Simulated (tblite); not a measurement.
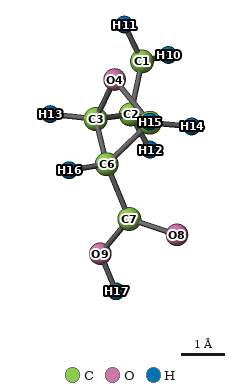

This is the input geometry for a relaxation of C$_{6}$H$_{8}$O$_{3}$. Style: ball-and-stick. Shown from a free direction.

Level of theory: tblite 0.8.0, GFN2-xTB geometry optimisation, gas phase.

```xyz
17

C     2.5365   -0.5073    0.1920
C     1.1976   -0.7415    0.2585
C     0.3391    0.0454   -0.5932
O     0.7185    1.4124   -0.5072
C    -0.2355    1.5749    0.5337
C    -1.0113    0.4750   -0.1211
C    -1.7609   -0.3895    0.7908
O    -2.0689    0.0623    1.9340
O    -2.1303   -1.6890    0.4419
H     3.2356   -1.0595    0.8121
H     2.9148    0.2549   -0.4924
H     0.8808   -1.5152    0.9668
H     0.3203   -0.3067   -1.6339
H     0.1303    1.3424    1.5344
H    -0.7809    2.5462    0.4334
H    -1.6426    0.7811   -0.9796
H    -2.6501   -2.2738    1.0693
```

### What does the optimiser find from here?

The largest move after the best rigid fit is that of H12, 1.49 Å. Largest moves by element: H 1.49 Å, O 1.09 Å, C 0.61 Å. Among the contacts that change: C7–O8 1.267 → 1.200 Å, C3–C6 1.494 → 1.557 Å, C7–O9 1.395 → 1.339 Å, C2–C3 1.443 → 1.496 Å. Bond angles that change, for instance: C3–C2–H12 126.5° → 114.1°, C7–O9–H17 121.6° → 110.4°, C6–C7–O9 122.0° → 111.2°. Among other motions, torsion angles change about C2–C3 by about 45°, C6–C7 by about 30°, C3–C6 by about 25°. After 106 geometry steps the energy has fallen by 116.0 kJ/mol.

The structure at the end:

```xyz
17

C     2.1829   -0.7211    0.6386
C     1.1685   -0.9115   -0.1822
C     0.3665    0.2010   -0.7807
O     0.8095    1.5160   -0.4461
C    -0.3956    1.8150    0.2570
C    -1.0126    0.4639   -0.1072
C    -1.3335   -0.4460    1.0467
O    -1.0617   -0.2446    2.1976
O    -1.9714   -1.5478    0.6327
H     2.7382   -1.5404    1.0602
H     2.4925    0.2755    0.9032
H     0.8362   -1.9001   -0.4707
H     0.2969    0.0717   -1.8688
H    -0.2235    1.9372    1.3304
H    -0.8969    2.6958   -0.1506
H    -1.8492    0.4835   -0.8037
H    -2.1539   -2.1359    1.3833
```

After the run, drawn alike:

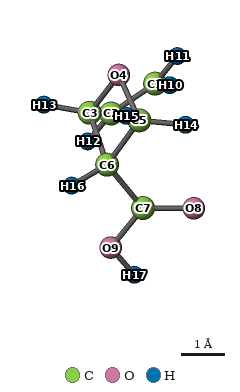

The GFN2-xTB geometry optimisation behind this (17 atoms in its input) took 2.1 s on one thread of Intel Xeon at 2.5 GHz, with a peak memory of 0.18 GiB. The host was shared with other jobs, which can slow a run.
